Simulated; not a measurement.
# CH₃FSSn (SMILES C[S]#[Sn][F]): what the fields show

The calculation's input:

```
crystal:
  periodic: [false, false, false]
  atoms:
    - {symbol: C, position_ang: [-0.068914, -1.420966, 1.566234]}
    - {symbol: F, position_ang: [-2.419534, -3.271994, 1.022766]}
    - {symbol: S, position_ang: [0.036238, -1.530914, -0.258613]}
    - {symbol: Sn, position_ang: [-1.823461, -3.011635, -0.844589]}
    - {symbol: H, position_ang: [-0.207032, -0.366565, 1.843997]}
    - {symbol: H, position_ang: [-0.908635, -2.023011, 1.940850]}
    - {symbol: H, position_ang: [0.876485, -1.785732, 1.991865]}
basis:
  gaussian:
    orbitals: def2-TZVPD
hamiltonian:
  xc: {name: PBE0}
output:
  forces: true
  orbitals: {seedname: orbitals}
```

Command:

```sh
dft run input.yaml --threads 1 --pin off --max-ram 2610MiB --events-out events.jsonl --progress --plain --runs-dir runs
```

Geometry: r2SCAN-D4/def2-SVP; core potentials replace the inner electrons of Sn.

Computed with an electronic-structure code, isolated molecule in a Gaussian basis; Kohn-Sham density functional theory, functional PBE0.

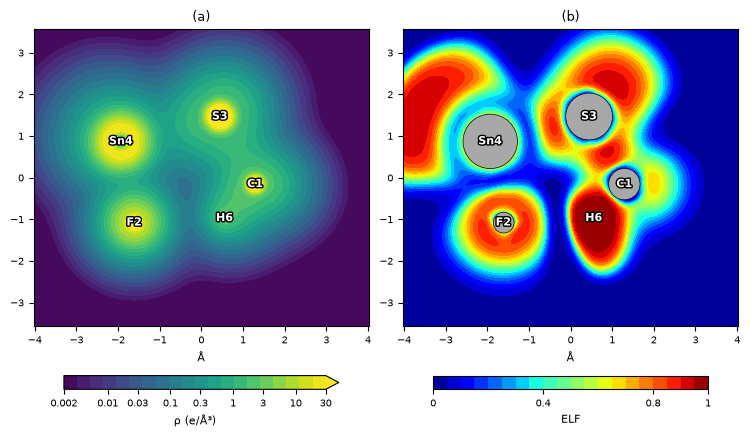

Figure 1. (a) electron density; (b) ELF on the plane of atoms F2, Sn4 and S3. Grey discs cover the atomic cores in the ELF map.

What does the map show?

Answer.
- Atoms in the plane: C, F, S, Sn and H.
- C–S (1.83 Å): the density is about 1.2 e/Å³ at the midpoint; the ELF peaks at about 0.90 between the atoms: a shared electron pair.
- Sn–F (1.98 Å): ρ at the midpoint is about 0.72 e/Å³; the ELF peaks at about 0.80 in the valence shell of F, 0.5 Å from its nucleus, and drops to about 0.15 between the two atoms.
- Sn–S (2.45 Å): ρ at the midpoint is about 0.55 e/Å³; the ELF peaks at about 0.85 in the valence shell of S, 0.9 Å from its nucleus, and drops to about 0.20 between the two atoms.
- C–H (1.10 Å): the density is about 2 e/Å³ at the midpoint; the ELF climbs to about 1 towards the hydrogen, as it does in any bond to H; an ordinary covalent bond to hydrogen.
- The ELF also peaks beside F2 and S3, away from the bonds: lone-pair regions.

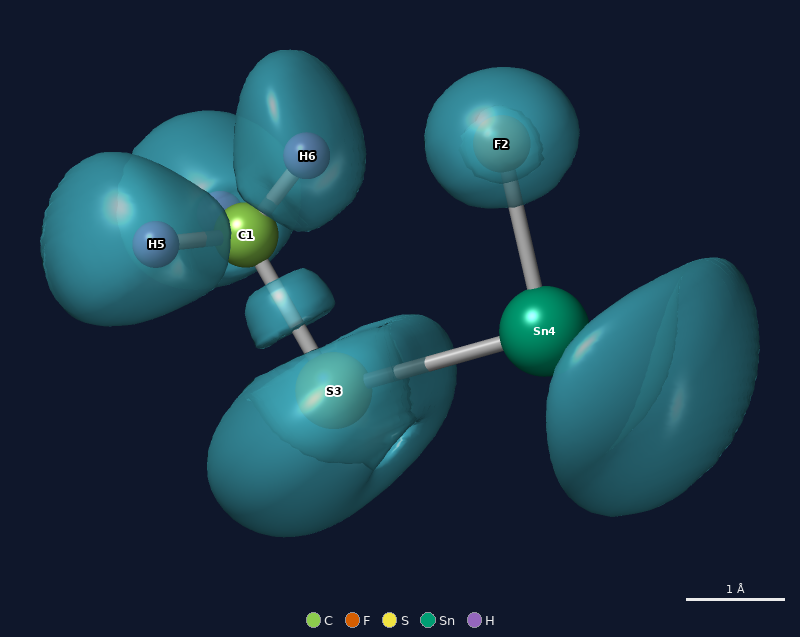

Figure 2. Isosurface of the ELF at 0.75 (cyan), seen at an oblique angle. Only the valence region is drawn (cores and ρ < 0.01 e/Å³ removed).

Where are the electrons localised?

Answer. The ELF exceeds this value in one region between bonded C–S atoms (shared pairs), three regions around hydrogen nuclei, one lobe on Sn, pointing away from the bonds (lone pairs), one region wrapped around F (its valence shell) and one region wrapped around S (its valence shell).

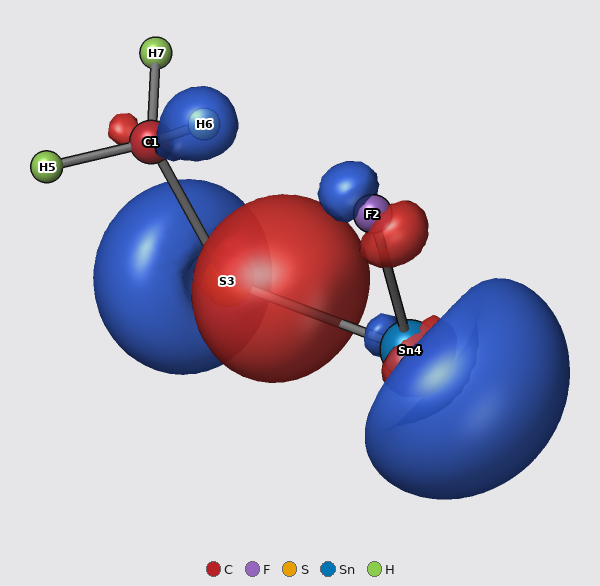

Figure 3. The HOMO−1 at ±0.15 Å⁻³ᐟ² (red and blue are the two phases), seen at an oblique angle.

Where does this orbital lie, and at what energy?

Answer. It lies mainly on S3 (about 45 %) and Sn4 (about 40 %). Its energy is −7.27 eV.

The run behind this (7 atoms in its input) took 15 s on one thread of Intel Xeon Platinum 8259CL (Skylake/Cascade Lake). The host was shared, so the time is rough. The program was a development build.
